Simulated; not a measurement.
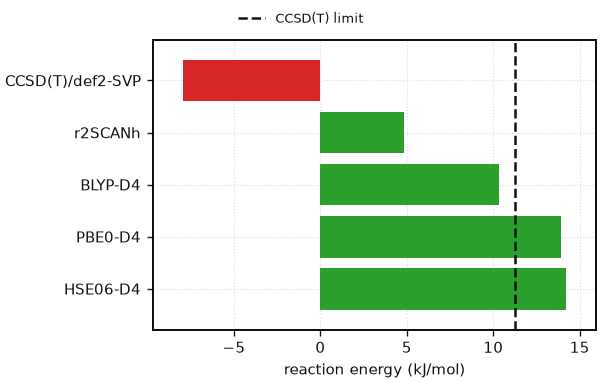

Electronic reaction energy of InGeH₄F ([F][GeH2][InH2]) + H₂O (O) → GeH₃OF ([OH][GeH2][F]) + InH₃ ([InH3]) (SMILES in brackets) at several levels (functionals in def2-TZVPP unless a basis is named), isolated molecules at PBE0-D4 triple-zeta geometries, minima by their frequencies, no zero-point or thermal terms. The line is frozen-core CCSD(T) at the basis limit (MP2 extrapolated from triple and quadruple zeta, plus CCSD(T) less MP2 in a smaller set). No dispersion term is added to r2SCANh. The distance of CCSD(T)/def2-SVP to the limit includes basis error. Core potentials past Kr. The limit lies 11.1 kJ/mol from CCSD(T)/def2-TZVPP, so the line itself is uncertain by a part of that.

### Which level comes closest to the line (CCSD(T) limit), and which misses most?

Closest BLYP-D4 (10.3 kJ/mol), against 11.3 kJ/mol; farthest CCSD(T)/def2-SVP (−7.9 kJ/mol).

### Give the values.

```tsv
level	kJ/mol	less CCSD(T) limit
CCSD(T)/def2-SVP	−7.9	−19.2
r2SCANh	4.8	−6.4
BLYP-D4	10.3	−1.0
PBE0-D4	13.9	2.6
HSE06-D4	14.2	2.9
CCSD(T) limit	11.3	0.0
```

Note: no scalar relativity up to krypton; outer-core shells are correlated without core-valence functions, which makes the correlated values less sure; spin-orbit coupling is left out, and with In it can shift these values.
